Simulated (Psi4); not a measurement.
**A workflow on C2H3F2 (SMILES [CH2]C(F)F)**

We compute a geometry optimisation (UB3LYP/6-31G*), then vibrational wavenumbers, then the vertical excitations (TD-B3LYP/6-31G*) of C2H3F2. 

The results are computed with Psi4 1.11.

### Step 1. The system as given

The species is C2H3F2 (7 atoms), meant as a doublet with charge 0. As SMILES, `[CH2]C(F)F`. All atoms were displaced at random from a relaxed shape. The run starts from this shape.

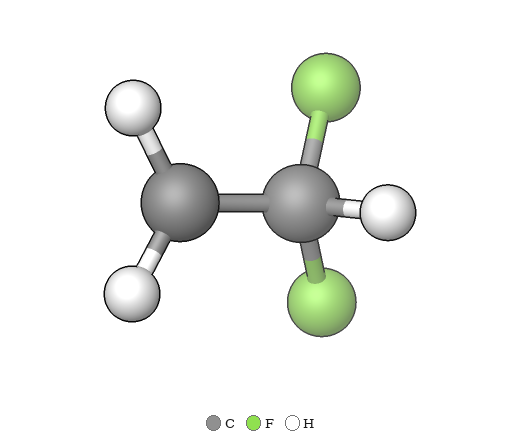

The structure, seen from a chosen angle (carbon grey, fluorine green, hydrogen white).

### Step 2. A geometry optimisation at UB3LYP/6-31G(d) (density fitting, Cartesian functions) (run 1)

The input, c2h3f2.in:

```
memory 1600 MB

molecule m {
  0 2
  C
  C 1 1.390763
  F 2 1.407467 1 114.33331
  F 2 1.460985 1 111.72944 3 118.19759
  H 1 1.157321 2 120.61269 3 -149.49764
  H 1 1.131685 5 117.45814 2 169.82228
  H 2 1.151282 1 118.99661 6 -79.6201
  symmetry c1
}

set globals {
  reference uks
  geom_maxiter 60
}

E = optimize('b3lyp/6-31G*')
```

Command:

```
$ psi4 c2h3f2.in c2h3f2.out -n 1
```

c2h3f2.out:

```text
[...]
  Running in c1 symmetry.
[...]
  Nuclear repulsion =  121.096105449540246
[...]
  Multiplicity = 2
[...]
  Nalpha       = 17
  Nbeta        = 16
[...]
    Number of basis functions: 66
[...]
   @DF-UKS iter   1:  -277.49708931761825   -4.93261e-01   7.47027e-03 DIIS/ADIIS
[...]
   @DF-UKS iter   8:  -277.62362277116438   -1.70530e-13   4.18235e-09 DIIS
[...]
   @S^2 Observed:                7.535956562E-01
[...]
  @DF-UKS Final Energy:  -277.62362277116438
   => Energetics <=
    Nuclear Repulsion Energy =            123.2006654039477951
    One-Electron Energy =                -627.7394141666513860
    Two-Electron Energy =                 253.5000214077062424
    DFT Exchange-Correlation Energy =     -26.5848954161670328
    Empirical Dispersion Energy =           0.0000000000000000
    VV10 Nonlocal Energy =                  0.0000000000000000
    Total Energy =                       -277.6236227711643778
[...]
 Multipole Moments:
 ------------------------------------------------------------------------------------
     Multipole            Electronic (a.u.)      Nuclear  (a.u.)        Total (a.u.)
 ------------------------------------------------------------------------------------
 L = 1.  Multiply by 2.5417464519 to convert [e a0] to [Debye]
 Dipole X            :          1.7705035           -2.2846200           -0.5141165
 Dipole Y            :         -1.0317280            1.3393125            0.3075845
 Dipole Z            :          3.6706662           -4.2119332           -0.5412670
 Magnitude           :                                                    0.8073995
[...]
  -Total Gradient:
     Atom            X                  Y                   Z
    ------   -----------------  -----------------  -----------------
       1       -0.000017816233     0.000010853402     0.000023288978
       2       -0.000019740446     0.000056651488    -0.000051162324
       3       -0.000002234744    -0.000027184283     0.000056301414
       4       -0.000011429179     0.000034456379     0.000029922335
       5        0.000045099180    -0.000040424631    -0.000005798101
       6       -0.000037983829     0.000037940371    -0.000010461038
       7       -0.000037437995    -0.000025535878    -0.000020950049
[...]
```

On the terminal:

```text
Optimizer: Optimization complete!
```

It took 67 s on 1 thread of AMD EPYC 7R43 (Zen 3), shared host; peak memory 0.52 GiB.

Step by step:

| step | energy from the first frame kept (eV) | largest force (eV/Å) |
| --- | --- | --- |
| 0 | 0.0000 | 5.8156 |
| 1 | -0.4170 | 1.9952 |
| 2 | -0.4583 | 0.2213 |
| 3 | -0.4605 | 0.0682 |
| 4 | -0.4606 | 0.0106 |
| 5 | -0.4607 | 0.0041 |

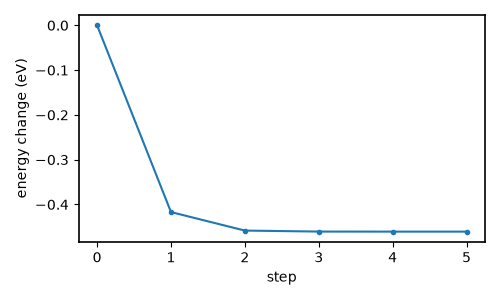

Energy along the run.

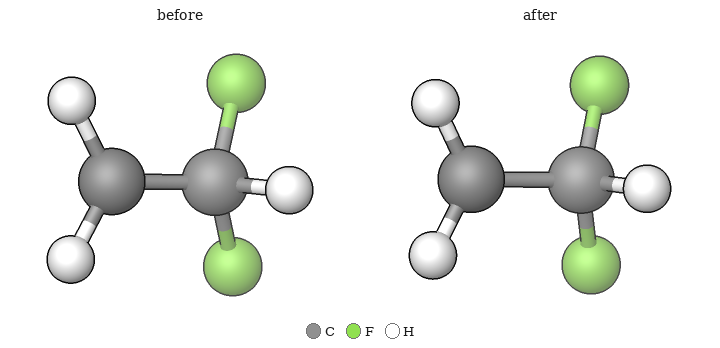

Before and after, at one scale.

After the run. Bond lengths: C1–C2 1.482 Å, C2–F3 1.373 Å, C2–F4 1.371 Å, C1–H5 1.083 Å, C1–H6 1.083 Å, C2–H7 1.101 Å. Angles: C1–C2–F3 110.3°, C1–C2–F4 110.3°, F3–C2–F4 108.3°, C1–C2–H7 113.9°, F3–C2–H7 106.8°, F4–C2–H7 107.0°, C2–C1–H5 119.7°, C2–C1–H6 119.5°, H5–C1–H6 120.1°.

### Step 3. The harmonic vibrations at UB3LYP/6-31G(d) (density fitting, Cartesian functions) (run 2)

The input, calc.py:

```python
import psi4

psi4.set_memory(1600000000)
psi4.set_num_threads(1)
psi4.set_output_file('psi4.out', False)

geom = psi4.geometry("""
0 2
C     -0.494564     0.714364    -0.048529
C      0.382237    -0.479689    -0.017170
F      0.479588    -0.965563     1.263614
F     -0.133119    -1.468579    -0.815379
H     -1.060789     0.940242    -0.943630
H     -0.442801     1.435119     0.758370
H      1.409558    -0.288557    -0.363664
""")

psi4.set_options(dict(basis='6-31G*', reference='uks', t=298.15, rotational_symmetry_number=1))

energy_value, wavefunction = psi4.frequency('b3lyp', molecule=geom, return_wfn=True)
print(f'b3lyp energy: {energy_value:.10f} Eh')
print('wavenumbers / cm^-1:', wavefunction.frequencies().np.round(1))
for k in ('ZPVE', 'ENTHALPY', 'GIBBS FREE ENERGY'):
    print(f'{k}: {psi4.variable(k):.8f} Eh')
for k, v in sorted(psi4.core.scalar_variables().items()):
    print(f'{k:45s} {v:18.10f}')
```

Command:

```
$ python calc.py
```

psi4.out:

```text
[...]
  Running in c1 symmetry.
[...]
  Nuclear repulsion =  123.200665271424796
[...]
  Multiplicity = 2
[...]
  Nalpha       = 17
  Nbeta        = 16
[...]
    Number of basis functions: 66
[...]
   @DF-UKS iter   1:  -277.52063802416177   -4.10208e-01   7.29715e-03 DIIS/ADIIS
[...]
   @DF-UKS iter  12:  -277.62362107486689   -4.03588e-12   7.93396e-09 DIIS
[...]
   @S^2 Observed:                7.536015892E-01
[...]
  @DF-UKS Final Energy:  -277.62362107486689
   => Energetics <=
    Nuclear Repulsion Energy =            123.1929867921623440
    One-Electron Energy =                -627.7247944602793268
    Two-Electron Energy =                 253.4924942780287154
    DFT Exchange-Correlation Energy =     -26.5843076847786044
    Empirical Dispersion Energy =           0.0000000000000000
    VV10 Nonlocal Energy =                  0.0000000000000000
    Total Energy =                       -277.6236210748668896
[...]
  -Total Gradient:
     Atom            X                  Y                   Z
    ------   -----------------  -----------------  -----------------
       1       -0.000064377028    -0.000566572414    -0.000798596844
       2       -0.000255136150     0.000024650038     0.000199780078
       3       -0.000072480494    -0.000108396070     0.000153285367
       4        0.000120067438     0.000052563710    -0.000038526864
       5       -0.000046142486    -0.000076655587     0.000001540426
       6        0.000124053160     0.000627974839     0.000744686741
       7        0.000277521130     0.000080958077    -0.000294631001
[...]
  ==> Harmonic Vibrational Analysis <==
[...]
  Freq [cm^-1]                 103.8009            378.6910            430.8947
[...]
  IR activ [km/mol]             1.2487              0.1780             18.7919
[...]
  Freq [cm^-1]                 488.8875            642.5416            922.3901
[...]
  IR activ [km/mol]            10.2643             30.8397             46.7560
[...]
  Freq [cm^-1]                 992.7201           1156.4223           1162.6124
[...]
  IR activ [km/mol]            45.0877             118.9146            104.6210
[...]
  Freq [cm^-1]                1387.3465           1411.2154           1471.4068
[...]
  IR activ [km/mol]            53.4094             24.1551             23.6979
[...]
  Freq [cm^-1]                3014.4180           3198.3772           3311.6677
[...]
  IR activ [km/mol]            60.2015              0.1795              2.0124
[...]
  Total E_0, Enthalpy at 0 [K]                                                         -277.57789222 [Eh]
[...]
  Total H, Enthalpy at  298.15 [K]                                                     -277.57225911 [Eh]
[...]
```

Standard output:

```text
Warning: used thermodynamics relations inappropriate for low-frequency modes: ['103.8009' '378.6910' '430.8947' '488.8875']
b3lyp energy: -277.6236227712 Eh
wavenumbers / cm^-1: [ 103.8  378.7  430.9  488.9  642.5  922.4  992.7 1156.4 1162.6 1387.3
 1411.2 1471.4 3014.4 3198.4 3311.7]
ZPVE: 0.04573055 Eh
ENTHALPY: -277.57225911 Eh
GIBBS FREE ENERGY: -277.60577260 Eh
CURRENT ENERGY                                   -277.6236227712
CURRENT REFERENCE ENERGY                         -277.6236227712
DD SOLVATION ENERGY                                 0.0000000000
DFT FUNCTIONAL TOTAL ENERGY                      -277.6236227712
DFT TOTAL ENERGY                                 -277.6236227712
DFT VV10 ENERGY                                     0.0000000000
DFT XC ENERGY                                     -26.5848956482
ENTHALPY                                         -277.5722591107
ENTHALPY CORRECTION                                 0.0513636605
FINDIF NUMBER                                      37.0000000000
GIBBS FREE ENERGY                                -277.6057726001
GIBBS FREE ENERGY CORRECTION                        0.0178501711
GRID ELECTRONS ALPHA                               17.0000052483
GRID ELECTRONS BETA                                16.0000032981
GRID ELECTRONS TOTAL                               33.0000085464
NUCLEAR REPULSION ENERGY                          123.2006652714
ONE-ELECTRON ENERGY                              -627.7394166966
PCM POLARIZATION ENERGY                             0.0000000000
PE ENERGY                                           0.0000000000
SCF ITERATION ENERGY                             -277.6236227712
SCF ITERATIONS                                     12.0000000000
SCF TOTAL ENERGY                                 -277.6236227712
THERMAL ENERGY                                   -277.5732032952
THERMAL ENERGY CORRECTION                           0.0504194760
TWO-ELECTRON ENERGY                               253.5000243021
ZERO K ENTHALPY                                  -277.5778922194
ZPVE                                                0.0457305519
```

Wall time 7.3 min (1 thread of AMD EPYC 7R43 (Zen 3), shared host); peak memory 0.5 GiB.

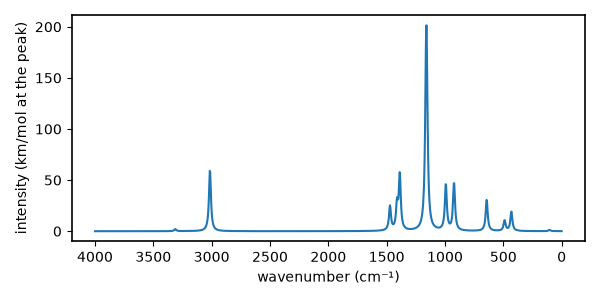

Harmonic infrared spectrum, unscaled, lines broadened by 10 cm⁻¹.

### Step 4. The excited states at TD-B3LYP/6-31G(d) (density fitting, Cartesian functions, save jk yes) (run 3)

The input, input.dat:

```
memory 1600 mb

molecule molecule1 {
  0 2
  C     -0.494564     0.714364    -0.048529
  C      0.382237    -0.479689    -0.017170
  F      0.479588    -0.965563     1.263614
  F     -0.133119    -1.468579    -0.815379
  H     -1.060789     0.940242    -0.943630
  H     -0.442801     1.435119     0.758370
  H      1.409558    -0.288557    -0.363664
}

set basis 6-31G*
set reference uks
set save_jk true

from psi4.driver.procrouting.response.scf_response import tdscf_excitations
e_tot, wfn = energy('b3lyp', return_wfn=True)
states = tdscf_excitations(wfn, states=4, tda=False)
```

Command:

```
$ psi4 input.dat output.dat -n 1
```

output.dat:

```text
[...]
  Running in c1 symmetry.
[...]
  Nuclear repulsion =  123.200665271424796
[...]
  Multiplicity = 2
[...]
  Nalpha       = 17
  Nbeta        = 16
[...]
    Number of basis functions: 66
[...]
   @DF-UKS iter   1:  -277.52063802421509   -4.10208e-01   7.29715e-03 DIIS/ADIIS
[...]
   @DF-UKS iter  10:  -277.62362277108662   -2.07586e-09   3.07455e-07 DIIS
[...]
   @S^2 Observed:                7.535955025E-01
[...]
  @DF-UKS Final Energy:  -277.62362277108662
   => Energetics <=
    Nuclear Repulsion Energy =            123.2006652714247963
    One-Electron Energy =                -627.7394300960468172
    Two-Electron Energy =                 253.5000380741558388
    DFT Exchange-Correlation Energy =     -26.5848960206203913
    Empirical Dispersion Energy =           0.0000000000000000
    VV10 Nonlocal Energy =                  0.0000000000000000
    Total Energy =                       -277.6236227710866160
[...]
 Multipole Moments:
 ------------------------------------------------------------------------------------
     Multipole            Electronic (a.u.)      Nuclear  (a.u.)        Total (a.u.)
 ------------------------------------------------------------------------------------
 L = 1.  Multiply by 2.5417464519 to convert [e a0] to [Debye]
 Dipole X            :          0.6197771           -0.4881691            0.1316081
 Dipole Y            :         -4.0786938            4.8409295            0.7622356
 Dipole Z            :          0.8081368           -1.0395828           -0.2314460
 Magnitude           :                                                    0.8073977
[...]
**********                               WARNING                                **********
**********       The names of excited state variables changed between 1.5       **********
[...]
**********                               WARNING                                **********
**********  Length-gauge rotatory strengths are **NOT** gauge-origin invariant  **********
[...]
                                    Excitation Energy         Total Energy        Oscillator Strength             Rotatory Strength
[...]
Excited State    1 (1 A):   0.19212 au   237.16 nm f = 0.0024
[...]
Excited State    2 (1 A):   0.24142 au   188.73 nm f = 0.0002
[...]
Excited State    3 (1 A):   0.26084 au   174.68 nm f = 0.0052
[...]
Excited State    4 (1 A):   0.26358 au   172.86 nm f = 0.0020
[...]
**********                               WARNING                                **********
**********       The names of excited state variables changed between 1.5       **********
[...]
```

Run time: 56 s. Hardware: 1 thread of AMD EPYC 7R43 (Zen 3), shared host; peak memory 0.48 GiB.

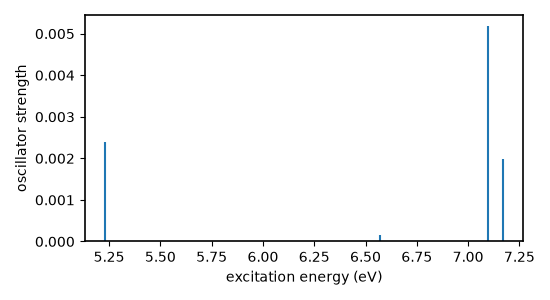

Vertical excitations as sticks.

The roots found:

| excited state | energy (eV) | strength | label |
| --- | --- | --- | --- |
| 1 | 5.228 | 0.0024 | A 1 |
| 2 | 6.569 | 0.0001 | A 1 |
| 3 | 7.098 | 0.0052 | A 1 |
| 4 | 7.172 | 0.0020 | A 1 |

### Step 5. What came out

| quantity | value |
| --- | --- |
| run 1, UB3LYP/6-31G*: total energy at the end | -277.62362 Eh |
| run 1, UB3LYP/6-31G*: dipole moment | 2.05 D |
| run 1, UB3LYP/6-31G*: HOMO energy (highest over α and β) | -6.74 eV |
| run 1, UB3LYP/6-31G*: LUMO energy (lowest over α and β) | -2.25 eV |
| run 1, UB3LYP/6-31G*: ⟨S²⟩ | 0.754 |
| run 2, UB3LYP/6-31G*: lowest harmonic wavenumber | 104 cm⁻¹ |
| run 2, UB3LYP/6-31G*: highest harmonic wavenumber | 3312 cm⁻¹ |
| run 2, UB3LYP/6-31G*: zero-point energy | 120.1 kJ/mol |
| run 2, UB3LYP/6-31G*: ideal-gas entropy at 298.15 K (symmetry number 1 as used) | 70.5 cal/(mol K) |
| run 3, TD-B3LYP/6-31G*: ground-state or mean-field energy | -277.62362 Eh |
| run 3, TD-B3LYP/6-31G*: dipole moment (B3LYP Kohn–Sham density) | 2.05 D |
| run 3, TD-B3LYP/6-31G*: HOMO energy (B3LYP Kohn–Sham orbitals) (highest over α and β) | -6.74 eV |
| run 3, TD-B3LYP/6-31G*: LUMO energy (B3LYP Kohn–Sham orbitals) (lowest over α and β) | -2.25 eV |
| run 3, TD-B3LYP/6-31G*: ⟨S²⟩ of the reference determinant | 0.754 |
| run 3, TD-B3LYP/6-31G*: lowest excitation energy | 5.23 eV |

In words: The optimisation (run 1, UB3LYP/6-31G*) took 6 steps and changed the energy by -0.461 eV. All 15 modes (run 2, UB3LYP/6-31G*) are real, so the shape is a minimum at this level. Roots above 6.7 eV lie over the negative of the HOMO energy, where those of Rydberg kind are poorly described; valence roots are less touched.
